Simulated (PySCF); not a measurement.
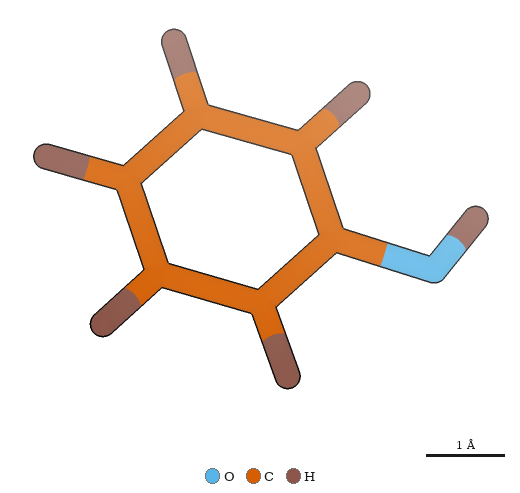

C6H6O, before the relaxation. A stick model, seen at a tilt.

The start comes from GFN2-xTB.

Computed with PySCF 2.14.0, density-fitted response routines, PBE0-D3(BJ)/def2-SVP geometry optimisation, gas phase.

```xyz
13

O     2.4825   -0.1777    0.0087
C     1.1236   -0.0944    0.0018
C     0.3922   -1.2778   -0.0313
C    -0.9879   -1.2322   -0.0379
C    -1.6514   -0.0161   -0.0110
C    -0.9241    1.1601    0.0221
C     0.4591    1.1258    0.0277
H     2.8640    0.7082    0.0332
H     0.9254   -2.2151   -0.0491
H    -1.5511   -2.1531   -0.0658
H    -2.7302    0.0137   -0.0139
H    -1.4340    2.1121    0.0438
H     1.0275    2.0470    0.0539
```

Question: Predict the outcome.

Answer: The energy falls by 0.033 eV in 4 geometry steps. Largest force component: 0.83 eV/Å at the start, 0.0087 eV/Å at the end. The atom that moves furthest after the best rigid fit is H11 (0.025 Å). By element the largest moves are H 0.025 Å, C 0.013 Å, O 0.007 Å. Among the contacts that change: C3–H9 1.078 → 1.092 Å, O1–C2 1.361 → 1.350 Å, C3–C4 1.381 → 1.391 Å, C2–C3 1.392 → 1.399 Å. The run took about 30 core-seconds on a shared host.

Final geometry:

```xyz
13

O     2.4827   -0.1846    0.0085
C     1.1361   -0.0924    0.0029
C     0.4008   -1.2824   -0.0311
C    -0.9890   -1.2371   -0.0377
C    -1.6642   -0.0152   -0.0110
C    -0.9281    1.1671    0.0225
C     0.4653    1.1346    0.0294
H     2.8607    0.7007    0.0318
H     0.9416   -2.2304   -0.0516
H    -1.5538   -2.1723   -0.0640
H    -2.7555    0.0136   -0.0161
H    -1.4400    2.1323    0.0434
H     1.0389    2.0666    0.0552
```
